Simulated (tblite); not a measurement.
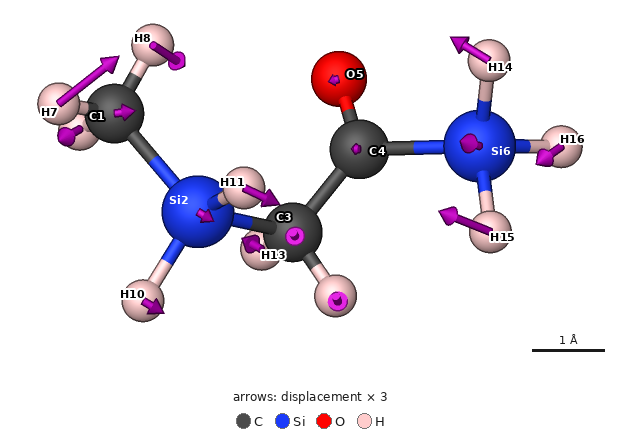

A relaxation of C3H10OSi2. The starting structure is drawn; purple arrows show the displacements, magnified 3 times. The two geometries are superimposed by the best rigid fit.

Style: ball-and-stick. Shown at a tilt.

The calculation used tblite, GFN2-xTB geometry optimisation, gas phase. 

**Which element moves most?**

Hydrogen: up to 0.38 Å, against 0.17 Å for silicon.

**What happened in the run?**

An H atom moves most after the best rigid fit: 0.38 Å. By element the largest moves are H 0.38 Å, Si 0.17 Å, C 0.15 Å, O 0.06 Å. Near-neighbour distances that change, for instance: C–Si 1.850 → 1.922 Å, C–Si 1.890 → 1.923 Å, H–Si 1.490 → 1.460 Å, C–Si 1.865 → 1.893 Å. Bond angles that change, for instance: Si–C–C 114.7° → 108.1°, C–Si–H 112.4° → 107.1°, H–Si–H 106.4° → 111.4°. The energy falls by 0.197 eV in 77 geometry steps. The run took 0.38 s on 1 thread of Arm Neoverse V2, with other jobs on the host.
